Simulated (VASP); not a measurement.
**How a change of volume changes CdS (F-43m)**

Strain engineering needs slopes: what does a change of volume do to the lattice and the band edges of CdS?

Calculated with VASP 6.6.1; LDA; plane waves and PAW (Cd, S); cell typed or built by script, in the first sound run; inputs show where later runs differ.

### Step 1. The structure

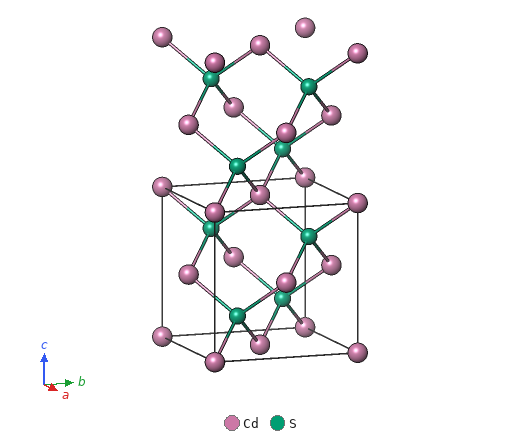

The cell as given, slightly off an axis (cadmium pink, sulfur teal). 1×1×2 cells are drawn. This picture shows the conventional cell, with its axes. Bonds to atoms that aren't drawn are left out. Some periodic images of atoms are drawn too.

Coordinates:

```xyz
2
Lattice="0.0000 2.9100 2.9100 2.9100 0.0000 2.9100 2.9100 2.9100 0.0000" Properties=species:S:1:pos:R:3 pbc="T T T"
Cd    0.0000    0.0000    0.0000
S     1.4550    1.4550    1.4550
```

### Step 2. Relax the crystal, LDA

The series starts from the cell that this level prefers, so that zero strain is near zero stress.

This step took 2 runs in a row; the last is shown.

Level: LDA; plane waves and PAW (Cd, S); cell typed or built by script.

File INCAR:

```
SYSTEM = CdS
PREC = Accurate
ENCUT = 450
EDIFF = 1E-07
NELM = 120
ISMEAR = 0
SIGMA = 0.02
LREAL = .FALSE.
ALGO = Normal
GGA = CA
NBANDS = 15
LASPH = .TRUE.
LORBIT = 11
LWAVE = .FALSE.
LCHARG = .FALSE.
KPAR = 16
IBRION = 2
NSW = 40
ISIF = 3
EDIFFG = -0.005
POTIM = 0.4
```

File POSCAR:

```
CdS
1.0
    0.0000000000      2.8843989596      2.8843989596
    2.8843989596      0.0000000000      2.8843989596
    2.8843989596      2.8843989596      0.0000000000
Cd S
1 1
Direct
    0.0000000000      0.0000000000      0.0000000000
    0.2500000000      0.2500000000      0.2500000000
```

File KPOINTS:

```
Automatic mesh
0
Gamma
9 9 9
0 0 0
```

Potentials, in the order of the species: Cd and S (LDA family, release 64).

The run is started by

```sh
$ mpirun -np 16 vasp_std
```

What it wrote:

```text
[banner, memory and clock lines left out]
running   16 mpi-ranks, on    1 nodes
[...]
|                                                                             |
|           W    W    AA    RRRRR   N    N  II  N    N   GGGG   !!!           |
|           W    W   A  A   R    R  NN   N  II  NN   N  G    G  !!!           |
|           W    W  A    A  R    R  N N  N  II  N N  N  G       !!!           |
|           W WW W  AAAAAA  RRRRR   N  N N  II  N  N N  G  GGG   !            |
|           WW  WW  A    A  R   R   N   NN  II  N   NN  G    G                |
|           W    W  A    A  R    R  N    N  II  N    N   GGGG   !!!           |
|                                                                             |
|     For optimal performance we recommend to set                             |
|       NCORE = 2 up to number-of-cores-per-socket                            |
|     NCORE specifies how many cores store one orbital (NPAR=cpu/NCORE).      |
|     This setting can greatly improve the performance of VASP for DFT.       |
[...]
DAV:   4    -0.792118473964E+01   -0.23619E-01   -0.23617E-01  1323   0.402E+00
[...]
DAV:  12    -0.740676476973E+01    0.46261E-05   -0.18499E-05  1581   0.599E-02    0.643E-03
DAV:  13    -0.740676485034E+01   -0.80606E-07   -0.12593E-06  1197   0.930E-03    0.172E-03
DAV:  14    -0.740676485269E+01   -0.23517E-08   -0.26684E-08   728   0.146E-03
   1 F= -.74067649E+01 E0= -.74067649E+01  d E =-.740676E+01
[...]
N       E                     dE             d eps       ncg     rms          rms(c)
DAV:   1    -0.740683315226E+01   -0.68302E-04   -0.12254E-03  1120   0.453E-01    0.612E-02
DAV:   2    -0.740677354745E+01    0.59605E-04   -0.13797E-04  1246   0.186E-01    0.227E-02
DAV:   3    -0.740676808819E+01    0.54593E-05   -0.13229E-05  1323   0.417E-02    0.188E-02
DAV:   4    -0.740676744253E+01    0.64567E-06   -0.89515E-07  1127   0.937E-03    0.372E-03
DAV:   5    -0.740676738964E+01    0.52884E-07   -0.10868E-07   631   0.588E-03
   2 F= -.74067674E+01 E0= -.74067674E+01  d E =-.253695E-05
 trial-energy change:   -0.000003  1 .order   -0.000002   -0.000007    0.000002
 step:   0.7588(harm=  0.7588)  dis= 0.00000  next Energy=    -7.406767 (dE=-0.247E-05)
 reached required accuracy - stopping structural energy minimisation
```

The job ended after 9.2 s (16 MPI ranks of Intel Xeon Platinum 8259CL at 2.50GHz (Skylake/Cascade Lake), shared host; peak memory 2.6 GiB).

The logs omit lines about the potential files and the build; timing stands in the text.

From OUTCAR (step 2):

```text
  Total        0.0033728      0.0033728      0.0033728      0.0000000      0.0000000      0.0000000
  in kB        0.1126608      0.1126608      0.1126608      0.0000000      0.0000000      0.0000000
  external PRESSURE =       0.1126608 kB  Pullay stress =       0.0000000 kB

 POSITION                                       TOTAL-FORCE (eV/Angst)
 -----------------------------------------------------------------------------------
     -0.00000      2.88381      2.88381        -0.000000     -0.000000     -0.000000
      1.44190      1.44190      1.44190         0.000000      0.000000      0.000000
 -----------------------------------------------------------------------------------
    total drift:                                0.000000      0.000000      0.000000

  FREE ENERGIE OF THE ION-ELECTRON SYSTEM (eV)
  ---------------------------------------------------
  free  energy   TOTEN  =        -7.4067673896 eV

  energy  without entropy=       -7.4067673896  energy(sigma->0) =       -7.40676739

 reached required accuracy - stopping structural energy minimisation

[... 3 further parts left out ...]
[key lines of the parts left out:]
E-fermi :   1.5849
```

This run gave:

| Quantity | Value |
| --- | --- |
| energy(sigma→0) of the program | -7.4068 eV |
| stress, compression positive | xx, yy, zz 0.01, 0.01, 0.01 GPa |
| volume | 47.966 Å³ |
| ionic steps | 2 |

### Step 3. Relax at fixed volume, LDA

One member in full: the volume is scaled by 0.955, and the cell is held.

Level: LDA; plane waves and PAW (Cd, S); cell typed or built by script.

INCAR, as its differences from that of step 2:

```diff
@@ -15,7 +15,8 @@
 LCHARG = .FALSE.
-KPAR = 16
+KPAR = 4
 IBRION = 2
 NSW = 40
-ISIF = 3
-EDIFFG = -0.005
+ISIF = 2
+EDIFFG = -0.004
 POTIM = 0.4
+MAXMIX = 40
```

File POSCAR:

```
CdS
1.0
    0.0000000000      2.8398856653      2.8398856653
    2.8398856653      0.0000000000      2.8398856653
    2.8398856653      2.8398856653      0.0000000000
Cd S
1 1
Direct
    0.0000000000      0.0000000000      0.0000000000
    0.2500000000      0.2500000000      0.2500000000
```

KPOINTS is that of step 2.

The run is started by

```sh
$ mpirun -np 4 vasp_std
```

What it wrote:

```text
[banner, memory and clock lines left out]
running    4 mpi-ranks, on    1 nodes
[...]
LDA part: xc-table for (Slater(with rela. corr.)+CA(PZ))
 , standard interpolation
 POSCAR, INCAR and KPOINTS ok, starting setup
[...]
entering main loop
       N       E                     dE             d eps       ncg     rms          rms(c)
DAV:   1     0.101561775212E+03    0.10156E+03   -0.86814E+03  1090   0.990E+02
DAV:   2    -0.401044458204E+01   -0.10557E+03   -0.10062E+03  1260   0.260E+02
DAV:   3    -0.787584612777E+01   -0.38654E+01   -0.38576E+01  1358   0.520E+01
DAV:   4    -0.789914397168E+01   -0.23298E-01   -0.23296E-01  1288   0.395E+00
[...]
DAV:  12    -0.738170276243E+01    0.22292E-05   -0.15701E-05  1558   0.565E-02    0.708E-03
DAV:  13    -0.738170260507E+01    0.15737E-06   -0.13814E-06  1281   0.132E-02    0.150E-03
DAV:  14    -0.738170261550E+01   -0.10428E-07   -0.82332E-08   679   0.244E-03
   1 F= -.73817026E+01 E0= -.73817026E+01  d E =-.738170E+01
[...]
reached required accuracy - stopping structural energy minimisation
```

Elapsed: 11 s, on 4 MPI ranks; peak memory 0.54 GiB.

OUTCAR, selected parts (step 3):

```text
  Total        1.0036991      1.0036991      1.0036991      0.0000000      0.0000000      0.0000000
  in kB       35.1060169     35.1060169     35.1060169      0.0000000      0.0000000      0.0000000
  external PRESSURE =      35.1060169 kB  Pullay stress =       0.0000000 kB

 POSITION                                       TOTAL-FORCE (eV/Angst)
 -----------------------------------------------------------------------------------
      0.00000      0.00000      0.00000         0.000000      0.000000      0.000000
      1.41994      1.41994      1.41994        -0.000000     -0.000000     -0.000000
 -----------------------------------------------------------------------------------
    total drift:                                0.000000      0.000000      0.000001

  FREE ENERGIE OF THE ION-ELECTRON SYSTEM (eV)
  ---------------------------------------------------
  free  energy   TOTEN  =        -7.3817026155 eV

  energy  without entropy=       -7.3817026155  energy(sigma->0) =       -7.38170262

[... 2 parts as in an earlier step ...]

[... 2 further parts left out ...]
[key lines of the parts left out:]
E-fermi :   2.0133
```

Numbers from this step:

| Property | Result |
| --- | --- |
| energy(sigma→0) of the program | -7.3817 eV |
| stress, compression positive | xx, yy, zz 3.51, 3.51, 3.51 GPa |
| ionic steps | 1 |

### Step 4. Band edges, HSE06

Short lines in KPOINTS_OPT sample the zone centre along and across the axis, for masses, and the other valleys.

Level: HSE06; plane waves and PAW (Cd, S); cell typed or built by script.

File INCAR:

```
SYSTEM = CdS
PREC = Accurate
ENCUT = 450
EDIFF = 1E-06
NELM = 100
ISMEAR = 0
SIGMA = 0.02
LREAL = .FALSE.
ALGO = Normal
LHFCALC = .TRUE.
AEXX = 0.25
GGA = PE
HFSCREEN = 0.2
LASPH = .TRUE.
NBANDS = 14
PRECFOCK = Fast
LWAVE = .FALSE.
LCHARG = .FALSE.
KPAR = 4
```

POSCAR is that of step 3.

File KPOINTS:

```
Automatic mesh
0
Gamma
5 5 5
0 0 0
```

File KPOINTS_OPT:

```
Line mode
6
Line-mode
Reciprocal
  0.00000000   0.00000000   0.00000000
  0.02259909   0.02259909  -0.00000000

  0.00000000   0.00000000   0.00000000
  0.00000000  -0.02259909  -0.02259909

  0.31000000   0.31000000   0.00000000
  0.50000000   0.50000000   0.00000000

  0.00000000   0.31000000   0.31000000
  0.00000000   0.50000000   0.50000000

  0.45000000   0.45000000   0.45000000
  0.50000000   0.50000000   0.50000000

  0.45000000   0.00000000   0.00000000
  0.50000000   0.00000000   0.00000000

  0.42500000   0.42500000   0.00000000
  0.42500000   0.44759909   0.02259909

  0.50000000   0.50000000   0.50000000
  0.48402003   0.51597997   0.50000000
```

The run is started by

```sh
$ mpirun -np 4 vasp_std
```

What it wrote:

```text
[banner, memory and clock lines left out]
running    4 mpi-ranks, on    1 nodes
[...]
|                                                                             |
|               ----> ADVICE to this user running VASP <----                  |
|                                                                             |
|     You enforced a specific xc type in the INCAR file but a different       |
|     [... a line on the potential file left out ...]
|     I HOPE YOU KNOW WHAT YOU ARE DOING!                                     |
|                                                                             |

 LDA part: xc-table for (Slater+PW92), standard interpolation
 found WAVECAR, reading the header
 POSCAR, INCAR and KPOINTS ok, starting setup
[...]
reading WAVECAR
 the WAVECAR file was read successfully
 initial charge from wavefunction
 entering main loop
       N       E                     dE             d eps       ncg     rms          rms(c)
DAV:   1    -0.755104993591E+01   -0.75510E+01   -0.10799E+00   292   0.131E+01    0.379E+00
DAV:   2    -0.753847146608E+01    0.12578E-01   -0.92455E-02   322   0.478E+00    0.221E+00
DAV:   3    -0.753135397684E+01    0.71175E-02   -0.16680E-02   346   0.176E+00    0.140E+00
DAV:   4    -0.753060753228E+01    0.74644E-03   -0.24880E-03   328   0.495E-01    0.888E-01
[...]
DAV:   8    -0.753043238871E+01    0.55865E-05   -0.39304E-06   292   0.152E-02    0.904E-02
DAV:   9    -0.753043108985E+01    0.12989E-05   -0.13200E-06   234   0.923E-03    0.503E-02
DAV:  10    -0.753043072818E+01    0.36167E-06   -0.65861E-07   212   0.680E-03
   1 F= -.75304307E+01 E0= -.75304307E+01  d E =-.479414E-19
 Start KPOINTS_OPT (optional k-point list driver)
k-point batch [1-10\48]
       N       E                     dE             ncg
DAV:   1     0.570493070081E+03    0.27252E+03      280
DAV:   2    -0.824206272271E+03   -0.13947E+04      322
DAV:   3    -0.915530699289E+03   -0.91324E+02      298
DAV:   4    -0.916762095601E+03   -0.12314E+01      376
DAV:   5    -0.916772890175E+03   -0.10795E-01      394
DAV:   6    -0.916773075840E+03   -0.18566E-03      364
DAV:   7    -0.916773081246E+03   -0.54066E-05      376
DAV:   8    -0.916773081428E+03   -0.18160E-06      266
[...]
k-point batch [41-48\48]
       N       E                     dE             ncg
DAV:   1     0.137268799210E+04   -0.43191E+04      232
DAV:   2     0.317109596101E+03   -0.10556E+04      254
DAV:   3     0.262487279502E+03   -0.54622E+02      278
DAV:   4     0.261783654713E+03   -0.70362E+00      284
DAV:   5     0.261777652968E+03   -0.60017E-02      272
DAV:   6     0.261777571216E+03   -0.81752E-04      272
DAV:   7     0.261777569558E+03   -0.16584E-05      272
DAV:   8     0.261777569524E+03   -0.34028E-07      208
```

It took 7.3 min on 4 MPI ranks; peak memory 1 GiB.

From OUTCAR (step 4):

```text
  LATTYP: Found a face centered cubic cell.
 ALAT       =     5.6797713306

 Subroutine GETGRP returns: Found 24 space group operations
 (whereof 24 operations were pure point group operations)

The static configuration has the point symmetry T_d .

 Found     10 irreducible k-points:

   k-points           NKPTS =     10   k-points in BZ     NKDIM =    125   number of bands    NBANDS=     14

   dimension x,y,z NGX =    28 NGY =   28 NGZ =   28
   dimension x,y,z NGXF=    56 NGYF=   56 NGZF=   56

   ENCUT  =  450.0 eV  33.07 Ry    5.75 a.u.   6.95  6.95  6.95*2*pi/ulx,y,z

   NELECT =      18.0000    total number of electrons

  exchange ACFDT corr.  =         0.00000000  see jH, gK, PRB 81, 115126

 E-fermi :   1.5681

 k-point     1 :       0.0000    0.0000    0.0000
  band No.  band energies     occupation
    ...
      5      -7.1391      2.00000
      6      -7.1391      2.00000
      7       1.4477      2.00000
      8       1.4477      2.00000
      9       1.4477      2.00000
     10       3.8329      0.00000
     11       9.1423      0.00000
     12       9.1423      0.00000
     13       9.1423      0.00000
     14      14.3695      0.00000

 k-point     2 :       0.2000    0.0000    0.0000
  band No.  band energies     occupation
    ...
      5      -7.1394      2.00000
      6      -7.1394      2.00000
      7      -0.6823      2.00000
      8       1.0995      2.00000
      9       1.0995      2.00000
     10       5.2504      0.00000
     11       8.8590      0.00000
     12       9.6212      0.00000
     13       9.6212      0.00000
     14      13.3723      0.00000

 POSITION                                       TOTAL-FORCE (eV/Angst)
 -----------------------------------------------------------------------------------
      0.00000      0.00000      0.00000        -0.000000     -0.000000     -0.000000
      1.41994      1.41994      1.41994         0.000000      0.000000      0.000000
 -----------------------------------------------------------------------------------
    total drift:                                0.000077      0.000080      0.000058

  FREE ENERGIE OF THE ION-ELECTRON SYSTEM (eV)
  ---------------------------------------------------
  free  energy   TOTEN  =        -7.5304307282 eV

  energy  without entropy=       -7.5304307282  energy(sigma->0) =       -7.53043073

[... 1 part as in an earlier step ...]

[... 7 further parts left out ...]
```

This run gave:

| Property | Result |
| --- | --- |
| energy(sigma→0) of the program | -7.5304 eV |

[end of part 1 of 2]

[Lines on the potential files, build, host, timing and source positions are cut from VASP's logs without a mark.]

[Logs are printed without paths, hosts, clocks, repeated set-up lines and the standing remarks that a program may print on its own settings, such as how far it seeks lower states.]

[Hosts, paths, dates, database ids (printed as entryN), source tags and the programs' standing remarks are cut or masked in the printed files.]

[In band tables of VASP the shares of atoms and orbitals are scaled to a sum of 1 inside the atoms' spheres.]
